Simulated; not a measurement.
**Pt2Se4 sheet: levels of theory**

Aim: for Pt2Se4 sheet, compare levels of theory; the runs are relaxing the atoms and single point.

Method: DFT PBE+D3(BJ), scalar-relativistic, plane waves, PAW, and further levels as typed in the inputs.

1 further run of the same task is left out (it didn't finish).

### Step 1. The structure to begin with

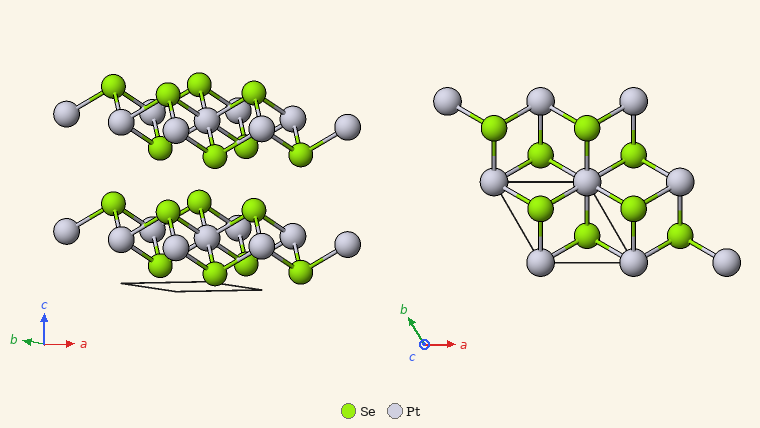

The starting structure, seen from the side (left, normal up) and from above (right) (selenium green, platinum light grey). 2×2×1 cells are drawn. Atoms on the faces are drawn again on the opposite ones.

Structure file:

```xyz
6
Lattice="3.7270 0.0000 0.0000 -1.8635 3.2277 0.0000 0.0000 0.0000 25.6500" Properties=species:S:1:pos:R:3 pbc="T T T"
Se    1.8635    1.0759    9.0000
Pt    0.0000    0.0000   10.2900
Se    0.0000    2.1518   11.5800
Se    1.8635    1.0759   14.0700
Pt    0.0000    0.0000   15.3600
Se    0.0000    2.1518   16.6500
```

### Step 2. Relaxing the atoms: Pt2Se4 sheet, no spin

input.yaml reads:

```yaml
crystal:
  lattice:
    - [3.727, 0.0, 0.0]
    - [-1.8635, 3.2276766799, 0.0]
    - [0.0, 0.0, 25.65]
  atoms:
    - { symbol: Se, position: [0.6666666667, 0.3333333333, 0.350877193] }
    - { symbol: Pt, position: [0.0, 0.0, 0.4011695906] }
    - { symbol: Se, position: [0.3333333333, 0.6666666667, 0.4514619883] }
    - { symbol: Se, position: [0.6666666667, 0.3333333333, 0.5485380117] }
    - { symbol: Pt, position: [0.0, 0.0, 0.5988304094] }
    - { symbol: Se, position: [0.3333333333, 0.6666666667, 0.649122807] }
  periodic: [true, true, false]
scf:
  occupations: { method: gaussian, width: 0.02 }
  n_extra_bands: 6
output:
  forces: true
  stress: false
  write_density: true
  write_potential: true
  elf: true
  volumetric_format: npy
kpoints:
  mp_grid: { grid: [12, 12, 1] }
hamiltonian:
  xc: pbe
  dispersion: d3bj
relax:
  f_tol: 0.01
  max_steps: 100
```

Launch:

```sh
> dft run input.yaml --threads 4 --pin off --max-ram 12288MiB --backend cpu --events-out ev --progress --plain --runs-dir out
```

The log of the run (excerpt; [...] marks lines left out):

```text
Warning: crystal.periodic: the lattice vector that does not repeat stood 0.000° off the slab's normal, 25.650 Å along it as the deck builds it. The run solves the slab on a vector along the normal, 39.100 Å long, with every atom where it was (on the deck's vector they left 18.00 Å outside [...]
Warning: RAYON_NUM_THREADS=4 ignored (pool sized by the plan → 4); use --threads N
[...]
scf.n_extra_bands = 6 over 50 filled bands (N_el = 100.0): the run solves 56 bands
[...]
Pseudopotentials: kind: paw
Pseudopotential: Se, paw, valence charge 16, recommended cutoff 420 eV (normal), Se.paw
Pseudopotential: Pt, paw, valence charge 18, recommended cutoff 420 eV (normal), Pt.paw
Functional definition: PBE
[...]
Crystal: 6 atoms, lattice volume = 470.355 Å³
Basis set: ecut = 420 eV, 9227 PW (Γ), exchange–correlation on 50×50×540 points (8 copies of the dense FFT grid, shifted against one another)
Bands: 56, of which v1, the nominal top of the filled ones, is band 50 counted from 1 (49 counted from 0)
Symmetry: 12 space group operations
Space group: P-3m1 (ITA 164), of the structure as read, at distance tolerance 7.8e-5 Å
k-points: 19 of 144
[...]
SCF iter   1: F=—  HF=-46926.925268 eV  |F-HF|=—  |Δ(HF+E_count)|=         —  Δρ=1.95e-3  dr2=2.38e-2  ethr=1.77e-3  ⟨swp⟩=13.5  Hψ=5965  notcnv=0
[...]
relax step   1: F+E_penalty+E_count = -46926.90939840 eV  Δ(F+E_penalty+E_count) = +0.000e0 eV  max|allowed force component| = 3.502e-1 eV/Å  Δτ_max = 0.0000 Å  (7 SCF iters, dr2 threshold 2.50e-6 eV, accepted)
[...]
relax step   4: F+E_penalty+E_count = -46926.92600017 eV  Δ(F+E_penalty+E_count) = -8.917e-4 eV  max|allowed force component| = 1.404e-2 eV/Å  Δτ_max = 0.0214 Å  (8 SCF iters, dr2 threshold 2.44e-7 eV, accepted)
[...]
relax step   5: F+E_penalty+E_count = -46926.92601816 eV  Δ(F+E_penalty+E_count) = -1.798e-5 eV  max|allowed force component| = 1.995e-3 eV/Å  Δτ_max = 0.0012 Å  (4 SCF iters, accepted)
NSCF: frozen V_eff on 19 k-points
[...]
SCF converged after 4 iterations
Free energy (F): -46926.926018 eV
[...]
E sigma→0 (E₀):  -46926.926018 eV
Fermi energy:    -4.685403 eV
[...]
--- Forces (eV/Å), atoms counted from 1 ---
  atom   1  Se    -0.00000000     0.00000000    -0.00051463
  atom   2  Pt     0.00000000    -0.00000000     0.00199455
  atom   3  Se     0.00000000    -0.00000000    -0.00120475
  atom   4  Se     0.00000000     0.00000000     0.00120475
  atom   5  Pt    -0.00000000     0.00000000    -0.00199455
  atom   6  Se     0.00000000    -0.00000000     0.00051463
[...]
--- Band table (eV; the first three rows and the last of 19) ---
[...]
--- Relaxed structure (5 steps of the walk, 4 accepted, 0 SCFs on fresh bases) ---
  F+E_penalty+E_count = -46926.92601816 eV   max|allowed force component| = 1.995e-3 eV/Å
  cell:  # Å, volume = 470.3554 Å³
    - [3.7269999999973424, 0.0, 0.0]
    - [-1.8634999999986712, 3.2276766799023013, 0.0]
    - [0.0, 0.0, 39.099999998200005]
  atoms:
    - { symbol: Se, position: [0.6666666666666666, 0.3333333333333333, 0.23065266272224652] }
    - { symbol: Pt, position: [3.0999402056702584e-19, 6.19988041134053e-19, 0.2645543090676094] }
    - { symbol: Se, position: [0.33333333333333326, 0.6666666666666666, 0.29762587517920347] }
    - { symbol: Se, position: [0.6666666666666666, 0.3333333333333333, 0.35838435503002447] }
    - { symbol: Pt, position: [-3.099940205670264e-19, -6.199880411340527e-19, 0.39145592114161853] }
    - { symbol: Se, position: [0.33333333333333326, 0.6666666666666666, 0.42535756748698156] }
```

Wall time 30 s (4 threads of Intel Xeon Platinum 8488C (Sapphire Rapids), shared host); peak memory 1.2 GiB.

Step by step:

| step | energy from step 1 (eV/cell) | largest force component (eV/Å) |
| --- | --- | --- |
| 1 | 0.0000 | 0.3502 |
| 2 | 0.0161 | 0.3951 |
| 3 | -0.0157 | 0.0625 |
| 4 | -0.0166 | 0.0140 |
| 5 | -0.0166 | 0.0020 |

Step 1 is the start. Step 2 was tried and not accepted.

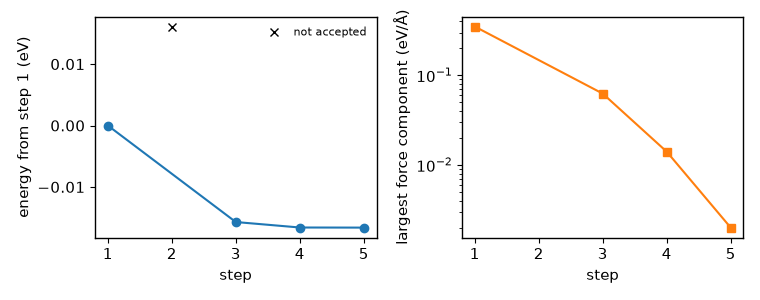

Energy and largest force along the relaxation.

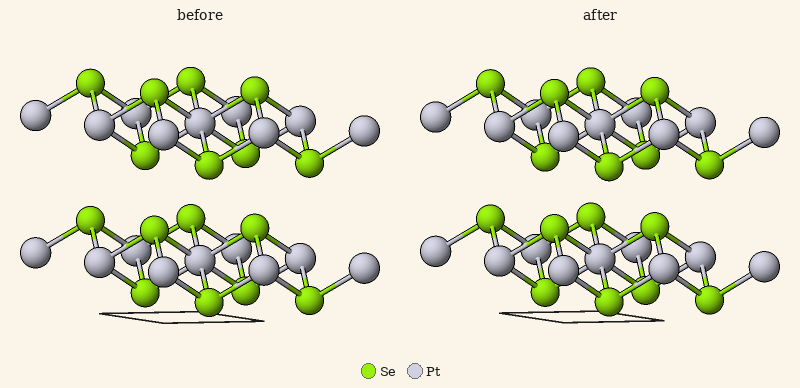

The structure before (left) and after (right) the relaxation, drawn at the same scale. The change is too small to see at this scale.

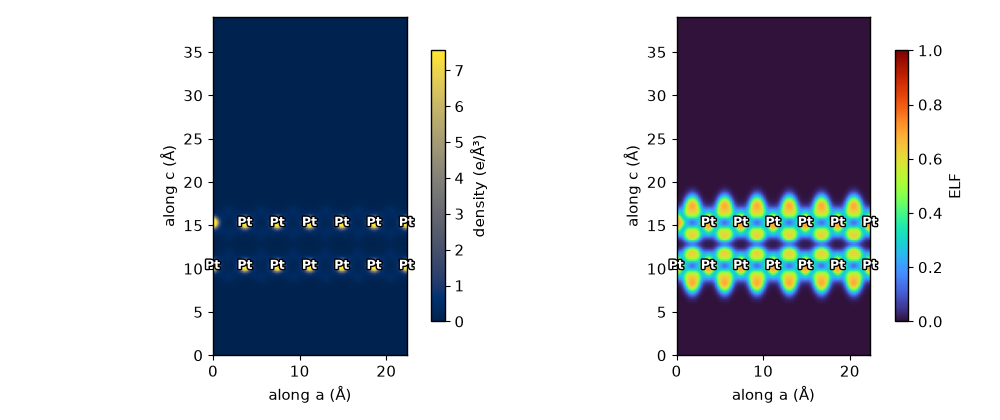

Density (left) and ELF (right) in a lattice plane of the grid's cell (edges 3.73 and 39.10 Å, at 0.000 of the third edge), which holds Pt. Only atoms in the plane are labelled; the density scale stops at 7.56 e/Å³. Both are smooth fields of the valence electrons: close to the nuclei they are not physical.

The highest ELF values outside the cores: 0.89 beside Se, off the lines to its neighbours, 0.9 Å from Se; 0.80 on the Se–Pt line, 0.8 Å from Se.

### Step 3. Single point: LDA

It takes the final geometry of step 2.

input.yaml reads:

```yaml
crystal:
  lattice:
    - [3.727, 0.0, 0.0]
    - [-1.8635, 3.2276766799, 0.0]
    - [0.0, 0.0, 39.0999999982]
  atoms:
    - { symbol: Se, position: [0.6666666667, 0.3333333333, 0.2306526627] }
    - { symbol: Pt, position: [0.0, 0.0, 0.2645543091] }
    - { symbol: Se, position: [0.3333333333, 0.6666666667, 0.2976258752] }
    - { symbol: Se, position: [0.6666666667, 0.3333333333, 0.358384355] }
    - { symbol: Pt, position: [0.0, 0.0, 0.3914559211] }
    - { symbol: Se, position: [0.3333333333, 0.6666666667, 0.4253575675] }
  periodic: [true, true, false]
scf:
  occupations: { method: gaussian, width: 0.01 }
  n_extra_bands: 6
output:
  eigenvalues: true
  eigenstates:
    kpoints:
      - [0.0, 0.0, 0.0]
      - [0.025, 0.0, 0.0]
      - [0.05, 0.0, 0.0]
      - [0.075, 0.0, 0.0]
      - [0.1, 0.0, 0.0]
      - [0.125, 0.0, 0.0]
      - [0.15, 0.0, 0.0]
      - [0.175, 0.0, 0.0]
      - [0.2, 0.0, 0.0]
      - [0.225, 0.0, 0.0]
      - [0.25, 0.0, 0.0]
      - [0.275, 0.0, 0.0]
      - [0.3, 0.0, 0.0]
      - [0.325, 0.0, 0.0]
      - [0.35, 0.0, 0.0]
      - [0.375, 0.0, 0.0]
      - [0.4, 0.0, 0.0]
      - [0.425, 0.0, 0.0]
      - [0.45, 0.0, 0.0]
      - [0.475, 0.0, 0.0]
      - [0.5, 0.0, 0.0]
      - [0.016667, 0.016667, 0.0]
      - [0.033333, 0.033333, 0.0]
      - [0.05, 0.05, 0.0]
      - [0.066667, 0.066667, 0.0]
      - [0.083333, 0.083333, 0.0]
      - [0.1, 0.1, 0.0]
      - [0.116667, 0.116667, 0.0]
      - [0.133333, 0.133333, 0.0]
      - [0.15, 0.15, 0.0]
      - [0.166667, 0.166667, 0.0]
      - [0.183333, 0.183333, 0.0]
      - [0.2, 0.2, 0.0]
      - [0.216667, 0.216667, 0.0]
      - [0.233333, 0.233333, 0.0]
      - [0.25, 0.25, 0.0]
      - [0.266667, 0.266667, 0.0]
      - [0.283333, 0.283333, 0.0]
      - [0.3, 0.3, 0.0]
      - [0.316667, 0.316667, 0.0]
      - [0.333333, 0.333333, 0.0]
    top_band: c6
    e_range: [-2.5, 4.0]
kpoints:
  mp_grid: { grid: [12, 12, 1] }
hamiltonian:
  xc: lda
```

Launch:

```sh
> dft run input.yaml --threads 4 --pin off --max-ram 12288MiB --backend cpu --events-out ev --progress --plain --runs-dir out
```

The log of the run (excerpt; [...] marks lines left out):

```text
Warning: RAYON_NUM_THREADS=4 ignored (pool sized by the plan → 4); use --threads N
scf.n_extra_bands = 6 over 50 filled bands (N_el = 100.0): the run solves 56 bands
[...]
Pseudopotentials: kind: paw
Pseudopotential: Se, paw, valence charge 16, recommended cutoff 420 eV (normal), Se.paw
Pseudopotential: Pt, paw, valence charge 18, recommended cutoff 420 eV (normal), Pt.paw
Functional definition: SPW92
[...]
Crystal: 6 atoms, lattice volume = 470.355 Å³
Basis set: ecut = 420 eV, 9227 PW (Γ)
Bands: 56, of which v1, the nominal top of the filled ones, is band 50 counted from 1 (49 counted from 0)
Symmetry: 12 space group operations
Space group: P-3m1 (ITA 164), of the structure as read, at distance tolerance 7.8e-5 Å
k-points: 19 of 144
[...]
SCF iter   1: F=—  HF=-46025.212486 eV  |F-HF|=—  |Δ(HF+E_count)|=         —  Δρ=3.05e-3  dr2=7.16e-2  ethr=1.77e-3  ⟨swp⟩=14.3  Hψ=6066  notcnv=0
[...]
SCF iter   8: F=-46025.188684 eV  HF=-46025.188684 eV  |F-HF|=4.75e-9  |Δ(HF+E_count)|=   1.42e-7  Δρ=2.51e-6  dr2=4.20e-8  ethr=1.00e-10  ⟨swp⟩=13.7  Hψ=3936  notcnv=0
[...]
NSCF: frozen V_eff on 41 k-points
SCF converged after 8 iterations
Free energy (F): -46025.188684 eV
[...]
E sigma→0 (E₀):  -46025.188684 eV
Fermi energy:    -4.964499 eV
[...]
--- Band table (eV; the first three rows and the last of 19) ---
[...]
```

It took 18 s on 4 threads of Intel Xeon Platinum 8488C (Sapphire Rapids), shared host; peak memory 1.2 GiB.

### Step 4. Single point: PBE

It takes the final geometry of step 2.

input.yaml: that of step 3 with these lines changed.

```diff
@@ -66,2 +66,2 @@
 hamiltonian:
-  xc: lda
+  xc: pbe
```

Launch:

```sh
> dft run input.yaml --threads 4 --pin off --max-ram 12288MiB --backend cpu --events-out ev --progress --plain --runs-dir out
```

The log of the run (excerpt; [...] marks lines left out):

```text
Warning: RAYON_NUM_THREADS=4 ignored (pool sized by the plan → 4); use --threads N
scf.n_extra_bands = 6 over 50 filled bands (N_el = 100.0): the run solves 56 bands
[...]
Pseudopotentials: kind: paw
Pseudopotential: Se, paw, valence charge 16, recommended cutoff 420 eV (normal), Se.paw
Pseudopotential: Pt, paw, valence charge 18, recommended cutoff 420 eV (normal), Pt.paw
Functional definition: PBE
[...]
Crystal: 6 atoms, lattice volume = 470.355 Å³
Basis set: ecut = 420 eV, 9227 PW (Γ)
Bands: 56, of which v1, the nominal top of the filled ones, is band 50 counted from 1 (49 counted from 0)
Symmetry: 12 space group operations
Space group: P-3m1 (ITA 164), of the structure as read, at distance tolerance 7.8e-5 Å
k-points: 19 of 144
[...]
SCF iter   1: F=—  HF=-46924.630498 eV  |F-HF|=—  |Δ(HF+E_count)|=         —  Δρ=2.12e-3  dr2=4.36e-2  ethr=1.77e-3  ⟨swp⟩=14.1  Hψ=6041  notcnv=0
[...]
SCF iter   8: F=-46924.613903 eV  HF=-46924.613902 eV  |F-HF|=4.87e-9  |Δ(HF+E_count)|=   3.80e-7  Δρ=1.57e-6  dr2=1.69e-8  ethr=1.00e-10  ⟨swp⟩=14.3  Hψ=4082  notcnv=0
[...]
NSCF: frozen V_eff on 41 k-points
SCF converged after 8 iterations
Free energy (F): -46924.613903 eV
[...]
E sigma→0 (E₀):  -46924.613903 eV
Fermi energy:    -4.685083 eV
[...]
--- Band table (eV; the first three rows and the last of 19) ---
[...]
```

It took 17 s on 4 threads of Intel Xeon Platinum 8488C (Sapphire Rapids), shared host; peak memory 1.2 GiB.

(Part 1 of 2 ends here.)
